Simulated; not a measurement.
# Run report: InNH2Cl, geometry relaxation

The run: geometry relaxation of InNH2Cl, multiplicity 2, SMILES [NH2][In][Cl]. Method and program: PBE0/def2-SVP, UKS, core potentials def2-SVP.

The geometry comes from this level: PBE0-D4/def2-TZVP. Figures and captions count atoms from 1; the log counts them from 0 in places.

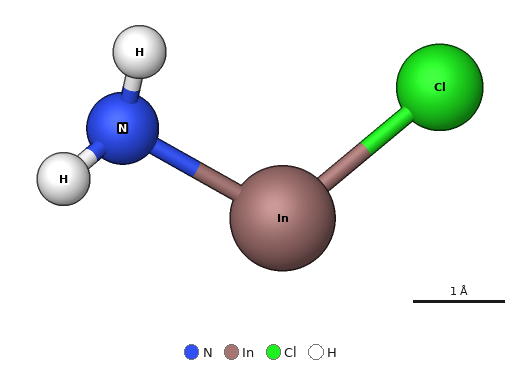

Fig. 1: The input geometry (ball-and-stick view, seen at a tilt). Sticks mark near contacts. Bond lengths as drawn: Cl–In 2.37 Å, H–N 1.01 to 1.02 Å and In–N 2.07 Å.

Input file:
```yaml
crystal:
  periodic: [false, false, false]
  atoms:
    - symbol: "N"
      position_ang: [-0.142600, 0.808600, -0.493900]
    - symbol: In
      position_ang: [-0.411600, -1.217800, -0.153300]
    - symbol: Cl
      position_ang: [1.391500, -2.211500, 1.018700]
    - symbol: H
      position_ang: [-0.999700, 1.283800, -0.756700]
    - symbol: H
      position_ang: [0.212300, 1.263200, 0.343800]
basis:
  gaussian:
    orbitals: def2-SVP
magnetization:
  spin_polarized: true
  initial_magnetization: 1
hamiltonian:
  xc: pbe0
relax: {}
```

Command:
```bash
dft run molecule.yaml --threads 1 --pin off --max-ram 3480MiB --events-out events.jsonl --progress --plain --runs-dir runs
```

Log:
```
The last accepted step is kept in runs//last_step.txt (removed where the run ends without a failure and the disk answers)
Functional definition: PBE0
  name "PBE0"
  parameter a = 0.25
  parameter kappa = 0.804
  parameter beta = 0.06672455060314922
  exchange = (1 - a)*pbe_x(kappa = kappa, mu = beta*pi^2/3) + a*exact_x
  correlation = pbe_c(beta = beta)
805 factors; integrals over basis functions are off by at most 2.0e-4 eV
mean field evaluation 1: about -19201.5054 eV, gradient 4.0e1 eV
mean field evaluation 2: about -19159.8584 eV, gradient 8.2e1 eV
mean field evaluation 4: about -19208.6574 eV, gradient 6.6e0 eV
mean field evaluation 8: about -19208.9364 eV, gradient 3.1e-1 eV
mean field evaluation 16: about -19208.9378 eV, gradient 1.6e-4 eV
mean field -19208.93782945 eV, -705.9154449464 hartree, gradient 6.1e-5 eV, S^2 0.756942; 0 other end points of the search recorded, 0 dependent functions left out
the calculation of the forces begins
reference -19208.93785884 eV, -705.9154460265 hartree; 24, 23 occupied and 44, 45 virtual orbitals, 805 factors
relax step   1: F+E_penalty+E_count = -19208.93782945 eV  Δ(F+E_penalty+E_count) = +0.000e0 eV  max|allowed force component| = 2.626e-1 eV/Å  Δτ_max = 0.0000 Å  (30 SCF iters, accepted)
these checks for a lower state are left out or cut short: starts, cluster_reference, orbital_swaps, neighbouring_geometries, increment
805 factors; integrals over basis functions are off by at most 2.0e-4 eV
mean field -19208.94591371 eV, -705.9157420377 hartree, gradient 2.1e-5 eV, S^2 0.757750; 0 other end points of the search recorded, 0 dependent functions left out
the calculation of the forces begins
reference -19208.94594305 eV, -705.9157431161 hartree; 24, 23 occupied and 44, 45 virtual orbitals, 805 factors
relax step   2: F+E_penalty+E_count = -19208.94591371 eV  Δ(F+E_penalty+E_count) = -8.084e-3 eV  max|allowed force component| = 7.889e-2 eV/Å  Δτ_max = 0.0337 Å  (37 SCF iters, accepted)
these checks for a lower state are left out or cut short: starts, cluster_reference, orbital_swaps, neighbouring_geometries, increment
805 factors; integrals over basis functions are off by at most 2.0e-4 eV
mean field evaluation 32: about -19208.9469 eV, gradient 2.3e-5 eV
mean field -19208.94691721 eV, -705.9157789155 hartree, gradient 2.3e-5 eV, S^2 0.757971; 0 other end points of the search recorded, 0 dependent functions left out
the calculation of the forces begins
reference -19208.94694657 eV, -705.9157799946 hartree; 24, 23 occupied and 44, 45 virtual orbitals, 805 factors
relax step   3: F+E_penalty+E_count = -19208.94691721 eV  Δ(F+E_penalty+E_count) = -1.003e-3 eV  max|allowed force component| = 4.459e-2 eV/Å  Δτ_max = 0.0113 Å  (35 SCF iters, accepted)
these checks for a lower state are left out or cut short: starts, cluster_reference, orbital_swaps, neighbouring_geometries, increment
805 factors; integrals over basis functions are off by at most 2.1e-4 eV
mean field -19208.94772588 eV, -705.9158086335 hartree, gradient 1.8e-5 eV, S^2 0.758544; 0 other end points of the search recorded, 0 dependent functions left out
the calculation of the forces begins
reference -19208.94775527 eV, -705.9158097138 hartree; 24, 23 occupied and 44, 45 virtual orbitals, 805 factors
relax step   4: F+E_penalty+E_count = -19208.94772588 eV  Δ(F+E_penalty+E_count) = -8.087e-4 eV  max|allowed force component| = 4.087e-2 eV/Å  Δτ_max = 0.0295 Å  (36 SCF iters, accepted)
these checks for a lower state are left out or cut short: starts, cluster_reference, orbital_swaps, neighbouring_geometries, increment
805 factors; integrals over basis functions are off by at most 2.2e-4 eV
mean field -19208.94778624 eV, -705.9158108517 hartree, gradient 2.2e-5 eV, S^2 0.758613; 0 other end points of the search recorded, 0 dependent functions left out
the calculation of the forces begins
reference -19208.94781564 eV, -705.9158119322 hartree; 24, 23 occupied and 44, 45 virtual orbitals, 805 factors
relax step   5: F+E_penalty+E_count = -19208.94778624 eV  Δ(F+E_penalty+E_count) = -6.036e-5 eV  max|allowed force component| = 8.955e-3 eV/Å  Δτ_max = 0.0032 Å  (30 SCF iters, accepted)
805 factors; integrals over basis functions are off by at most 2.2e-4 eV
mean field evaluation 64: about -19208.9478 eV, gradient 1.7e-4 eV
```

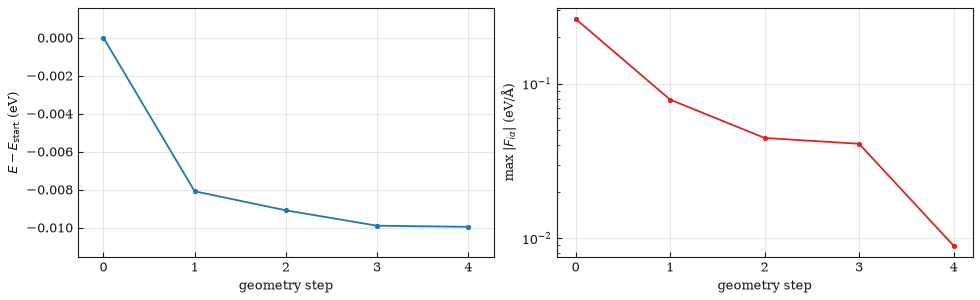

Fig. 2: Progress of the relaxation, step by step (the first geometry is step 0 here and step 1 in the log).

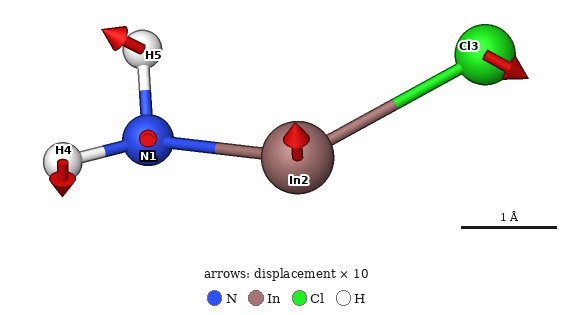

Fig. 3: The starting structure with the displacements as red arrows, magnified 10 times (ball-and-stick view, seen at a tilt). The two geometries are laid on each other by the best rigid fit. Over 4 geometry steps the energy falls by 0.010 eV. The largest force component goes from 0.26 to 0.009 eV/Å. The atom that moves furthest after the best rigid fit is Cl3 (0.054 Å). Largest moves by element: Cl 0.054 Å, H 0.053 Å, In 0.050 Å, N 0.019 Å. Among the contacts that change: N1–In2 2.072 → 2.101 Å, In2–Cl3 2.369 → 2.396 Å, N1–H4 1.015 → 1.022 Å, N1–H5 1.017 → 1.024 Å. (Atoms are counted from 1 in the order of the input.)

```
mean field -19208.94778624 eV, -705.9158108517 hartree, gradient 2.2e-5 eV, S^2 0.758613; 1 other end points of the search recorded, 0 dependent functions left out
the calculation of the forces begins
reference -19208.94781564 eV, -705.9158119322 hartree; 24, 23 occupied and 44, 45 virtual orbitals, 805 factors
Total energy: -19208.94781564 eV, -705.9158119322 hartree
Atom 0 at    -0.126781     0.819104    -0.493828 Å, force    -0.007613     0.008955     0.001192 eV/Å
Atom 1 at    -0.435874    -1.223626    -0.110794 Å, force     0.004768    -0.001686     0.003033 eV/Å
Atom 2 at     1.422180    -2.250764     0.998768 Å, force    -0.002910    -0.000704    -0.001505 eV/Å
Atom 3 at    -0.981826     1.288589    -0.798954 Å, force     0.001104    -0.003855    -0.004518 eV/Å
Atom 4 at     0.172201     1.292997     0.363408 Å, force     0.004651    -0.002710     0.001798 eV/Å
Dipole moment:    -0.637667     0.363144    -0.127027 e Å
```

Trajectory as extended XYZ (Å, eV, eV/Å), 5 frames, from step=1 to step=5:
```
5
Properties=species:S:1:pos:R:3:forces:R:3 step=1 energy=-19208.93783
N    -0.1426    0.8086   -0.4939    0.1640  -0.0332  -0.1633
In   -0.4116   -1.2178   -0.1533   -0.2626  -0.1436  -0.1106
Cl    1.3915   -2.2115    1.0187    0.2323  -0.1277   0.1446
H    -0.9997    1.2838   -0.7567   -0.2170   0.1530  -0.0753
H     0.2123    1.2632    0.3438    0.0833   0.1515   0.2046
5
Properties=species:S:1:pos:R:3:forces:R:3 step=2 energy=-19208.94591
N    -0.1482    0.8133   -0.4895    0.0789  -0.0219  -0.0760
In   -0.4208   -1.2309   -0.1498    0.0102  -0.0288   0.0385
Cl    1.4112   -2.2382    1.0248   -0.0247   0.0156  -0.0240
H    -0.9991    1.2988   -0.7723   -0.0546   0.0175   0.0005
H     0.2068    1.2833    0.3454   -0.0098   0.0176   0.0610
5
Properties=species:S:1:pos:R:3:forces:R:3 step=3 energy=-19208.94692
N    -0.1412    0.8153   -0.4920    0.0446   0.0080  -0.0428
In   -0.4250   -1.2276   -0.1398    0.0010  -0.0343   0.0241
Cl    1.4132   -2.2396    1.0177   -0.0105   0.0061  -0.0121
H    -0.9958    1.2944   -0.7789   -0.0127   0.0106   0.0130
H     0.1987    1.2837    0.3516   -0.0224   0.0096   0.0178
5
Properties=species:S:1:pos:R:3:forces:R:3 step=4 energy=-19208.94773
N    -0.1288    0.8203   -0.4938    0.0094   0.0158   0.0228
In   -0.4331   -1.2225   -0.1118   -0.0029  -0.0081  -0.0003
Cl    1.4215   -2.2528    1.0003   -0.0004   0.0017  -0.0010
H    -0.9847    1.2885   -0.7996    0.0202  -0.0018   0.0194
H     0.1750    1.2928    0.3636   -0.0263  -0.0076  -0.0409
5
Properties=species:S:1:pos:R:3:forces:R:3 step=5 energy=-19208.94779
N    -0.1268    0.8191   -0.4938   -0.0076   0.0090   0.0012
In   -0.4359   -1.2236   -0.1108    0.0048  -0.0017   0.0030
Cl    1.4222   -2.2508    0.9988   -0.0029  -0.0007  -0.0015
H    -0.9818    1.2886   -0.7990    0.0011  -0.0039  -0.0045
H     0.1722    1.2930    0.3634    0.0047  -0.0027   0.0018
```

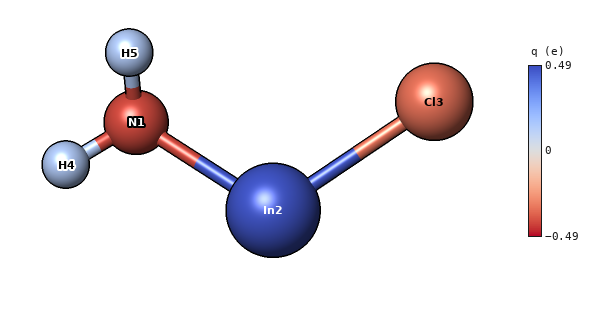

Fig. 4: Mulliken charges, as the colour of each atom (ball-and-stick view, seen at a tilt; atoms are numbered from 1 in the order of the input). By element: N −0.41, In +0.46, Cl −0.33 and H +0.14 e.

Key numbers:

```csv
quantity,value
outcome,converged
total energy,−705.915812 hartree
basis functions,68
largest force,0.012 eV/Å
⟨S²⟩,0.759
SCF solution under orbital rotations,stable
dipole moment,3.58 D
hardware,"1 thread of Arm Neoverse V2, 24 GiB of memory available, shared host"
wall time,20 s
peak memory,0.18 GiB
```
